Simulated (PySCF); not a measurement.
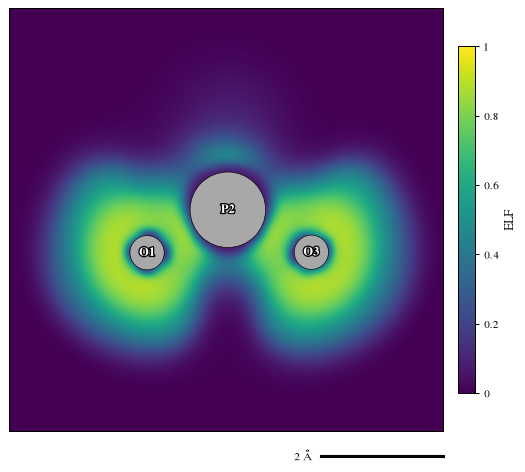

The picture shows: H$_{2}$O$_{3}$P (charge −1). ELF on the plane of atoms O1, P2 and O3. Grey discs cover the atomic cores.

Geometry: GFN2-xTB, normal-mode sample at 300 K.

Theory: wB97X-D/def2-SVPD, SCF density, gas phase (PySCF 2.14.0).

```yaml
atoms:
  - { symbol: O, position_ang: [-0.1945, -0.9615, 1.2532] }
  - { symbol: P, position_ang: [-0.4012, -0.1134, 0.0305] }
  - { symbol: O, position_ang: [-1.3034, -0.4845, -1.1594] }
  - { symbol: O, position_ang: [1.0192, 0.2643, -0.7104] }
  - { symbol: H, position_ang: [-0.8434, 1.2464, 0.4316] }
  - { symbol: H, position_ang: [1.6007, 0.0927, 0.0713] }
```

What does the map show?

Answer. Atoms in the plane: O and P. P–O (1.50 Å): the ELF peaks at about 0.85 between the atoms; a short, strongly polar bond. The ELF also peaks beside O1 and O3, away from the bonds: lone-pair regions.

Run time: the TDDFT wB97X-D/def2-SVPD run behind this (6 atoms in its input) needed 20 s of wall time on one thread (processor not recorded).
